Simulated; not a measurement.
A series of calculations on C2H6Si and related structures

Part 1: Relaxation

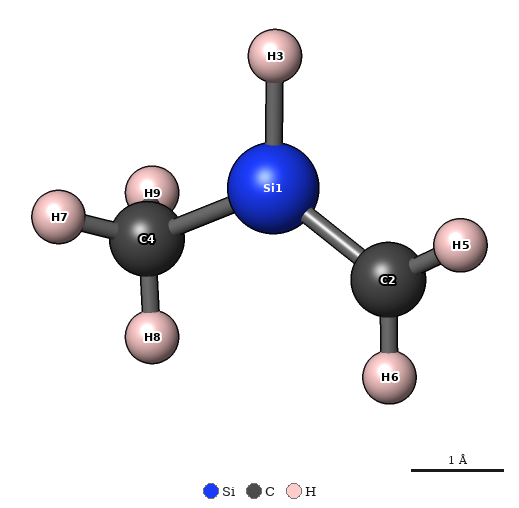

Starting structure of C2H6Si. Style: ball-and-stick. Shown at a tilt.

It is one of the separated products of a reaction.

Computed with RKS PBE0-D4/def2-TZVP.

The input:
```yaml
crystal:
  periodic: [false, false, false]
  atoms:
    - {symbol: Si, position_ang: [-0.380030, 0.573713, 0.524289]}
    - {symbol: C, position_ang: [1.270821, 0.852110, 0.206115]}
    - {symbol: H, position_ang: [-1.342286, 1.697841, 0.494176]}
    - {symbol: C, position_ang: [-1.131147, -1.097967, 0.791529]}
    - {symbol: H, position_ang: [1.659703, 1.852845, 0.053811]}
    - {symbol: H, position_ang: [2.014946, 0.063793, 0.246185]}
    - {symbol: H, position_ang: [-1.683796, -1.133335, 1.733523]}
    - {symbol: H, position_ang: [-0.354966, -1.864359, 0.808574]}
    - {symbol: H, position_ang: [-1.832663, -1.330039, -0.014105]}
basis:
  gaussian: {orbitals: def2-TZVP}
hamiltonian: {xc: pbe0, dispersion: d4}
relax: {f_tol: 0.005, max_steps: 200}
```

Question: Where does the relaxation end?

Answer: The energy falls by 0.15 kcal/mol in 7 accepted moves (8 points after the start). Largest force component: 0.3 eV/Å at the start, 0.0018 eV/Å at the end. The line search rejected the trial step at point 1 of the run, counted from 0. The largest move after the best rigid fit is that of H9, 0.041 Å. By element the largest moves are H 0.041 Å, Si 0.037 Å, C 0.035 Å. Among the contacts that change: Si1–C4 1.852 → 1.859 Å, Si1–C2 1.704 → 1.698 Å. The run took about 40 core-seconds on a shared host.

Step by step:

```
step  E − E(0), kcal/mol  largest force component, eV/Å      note
   0                0.00                         0.2997          
   1                0.22                         0.3569  rejected
   2               -0.07                         0.3583          
   3               -0.14                         0.0453          
   4               -0.15                         0.0339          
   5               -0.15                         0.0243          
   6               -0.15                         0.0212          
   7               -0.15                         0.0218          
   8               -0.15                         0.0018
```

The structure at the end:

```xyz
9

Si   -0.3774    0.5729    0.4873
C     1.2784    0.8588    0.2401
H    -1.3471    1.6932    0.4773
C    -1.1350   -1.0986    0.7857
H     1.6648    1.8571    0.0702
H     2.0169    0.0651    0.2404
H    -1.6546   -1.1258    1.7467
H    -0.3605   -1.8674    0.7872
H    -1.8648   -1.3408    0.0092
```

Part 2: Relaxation

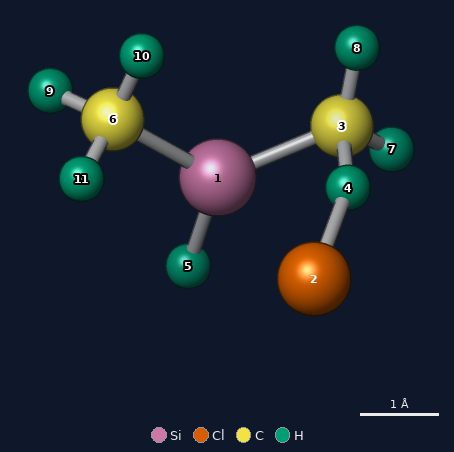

Starting structure of C$_{2}$H$_{7}$ClSi (started from a transition state, displaced along its imaginary mode). A ball-and-stick model, seen at a tilt.

All numbers below come from an electronic-structure code, RKS PBE0-D4/def2-TZVP.

Input file:
```yaml
crystal:
  periodic: [false, false, false]
  atoms:
    - {symbol: Si, position_ang: [-0.336416, 0.508046, 0.156430]}
    - {symbol: Cl, position_ang: [0.099041, 0.014140, -2.448198]}
    - {symbol: C, position_ang: [1.381799, 0.820050, 0.045431]}
    - {symbol: H, position_ang: [1.057460, 0.511224, -1.096194]}
    - {symbol: H, position_ang: [-1.291325, 1.633182, 0.033974]}
    - {symbol: C, position_ang: [-1.070325, -1.109829, 0.633866]}
    - {symbol: H, position_ang: [1.745037, 1.851204, 0.077426]}
    - {symbol: H, position_ang: [2.093294, 0.090192, 0.446273]}
    - {symbol: H, position_ang: [-1.583186, -1.059957, 1.601292]}
    - {symbol: H, position_ang: [-0.296886, -1.876833, 0.681557]}
    - {symbol: H, position_ang: [-1.798293, -1.381319, -0.131958]}
basis:
  gaussian: {orbitals: def2-TZVP}
hamiltonian: {xc: pbe0, dispersion: d4}
relax: {f_tol: 0.005, max_steps: 200}
```

### What does the optimiser find from here?

The largest move after the best rigid fit is that of H4, 1.39 Å. By element the largest moves are H 1.39 Å, Cl 0.75 Å, Si 0.50 Å, C 0.20 Å. Among the contacts that change: Cl2–H4 1.730 → 3.377 Å, Si1–Cl2 2.687 → 2.071 Å, Si1–H4 1.874 → 2.468 Å, C3–H4 1.226 → 1.092 Å. New bonds form: Si1–Cl2 (2.69 → 2.07 Å). Among the angles between lasting bonds that change: Si1–C3–H4 75.8° → 110.7°, C3–Si1–C6 124.4° → 112.6°, Si1–C3–H8 119.7° → 110.2°. Over 18 accepted moves (22 points after the start) the energy falls by 270.6 kJ/mol. The largest force component goes from 1.9 to 0.0017 eV/Å. The line search rejected the trial steps at points 9, 14, 17, 19 of the run, counted from 0. The forces were under the threshold at step 20 (counted from 0), but the run went on from there. The run took of the order of 4 core-minutes on a shared host.

The structure at the end:

```xyz
11

Si   -0.3913    0.4363   -0.3401
Cl   -0.6040    0.2738   -2.3934
C     1.4024    0.7436    0.0407
H     2.0187   -0.0923   -0.2984
H    -1.2187    1.5998    0.0716
C    -1.0287   -1.1263    0.4401
H     1.7554    1.6513   -0.4525
H     1.5457    0.8612    1.1186
H    -0.9569   -1.0622    1.5297
H    -0.4480   -1.9900    0.1080
H    -2.0744   -1.2951    0.1756
```

After the run, drawn alike:

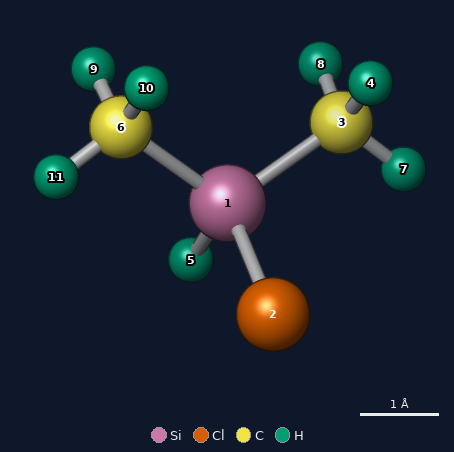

Part 3: Reaction

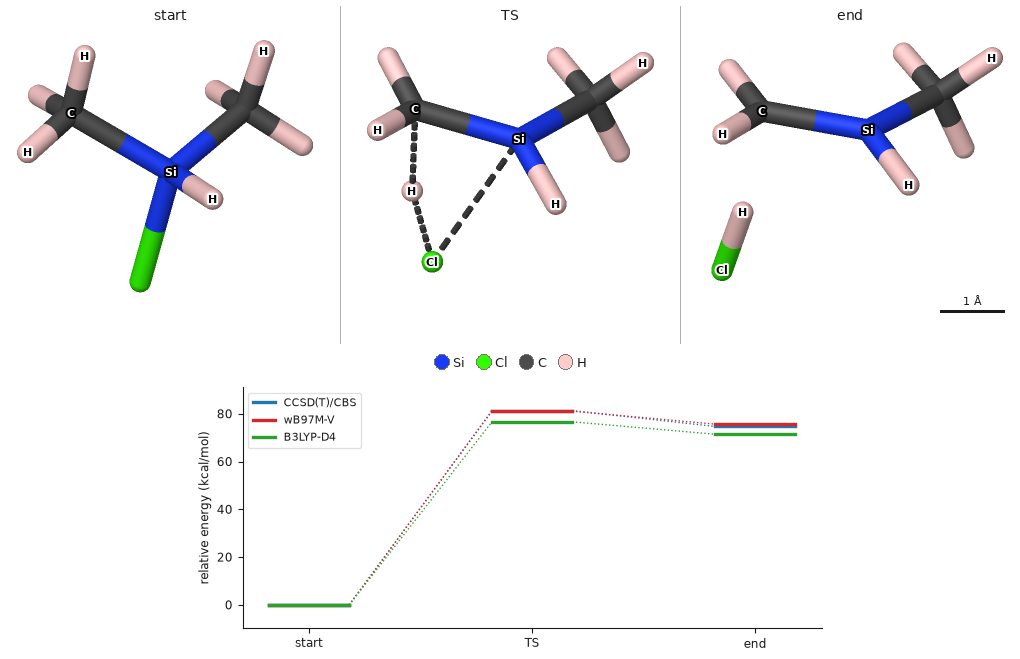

A reaction step of C$_{2}$H$_{7}$ClSi, with its energy diagram. The picture is a stick view, seen at a tilt. Dashed sticks mark bonds that form or break.

Stationary points at PBE0-D4/def2-TZVP, single-point energies with CCSD(T)/CBS, wB97M-V, B3LYP-D4 (def2-TZVPP where no basis is named). The energies are electronic, without zero-point or thermal terms, and both ends are the minima reached downhill from the saddle, with any fragments still in contact. CCSD(T)/CBS stands for a frozen-core estimate: MP2 correlation extrapolated from def2-TZVPP and def2-QZVPP, CCSD(T) minus MP2 from the smaller set.

**Describe the step and its energetics.**

Counted by bonded pieces, the start holds C₂H₇ClSi and the end holds C₂H₆Si + HCl. From the start over the saddle to the end, a bond forms: Cl–H (3.38 → 1.46 → 1.32 Å). Bonds break: Cl–Si (2.07 → 2.96 → 3.83 Å), C–H (1.09 → 1.66 → 2.08 Å). The saddle has one imaginary mode, 576i cm⁻¹. With CCSD(T)/CBS the barrier is 81.3 kcal/mol from the start and 6.7 kcal/mol from the end, and the end lies 74.7 kcal/mol above the start. By Pauling bond orders of the changing bonds the saddle lies closer to the end, the higher end, as Hammond's postulate suggests.

```tsv
level	barrier from the start (kcal/mol)	barrier from the end (kcal/mol)	the end less the start (kcal/mol)
CCSD(T)/CBS	81.3	6.7	74.7
wB97M-V	81.1	5.4	75.7
B3LYP-D4	76.6	5.2	71.4
```

Against CCSD(T)/CBS, wB97M-V comes closest on the barrier from the start (−0.3 kcal/mol) and B3LYP-D4 misses most (−4.7 kcal/mol).
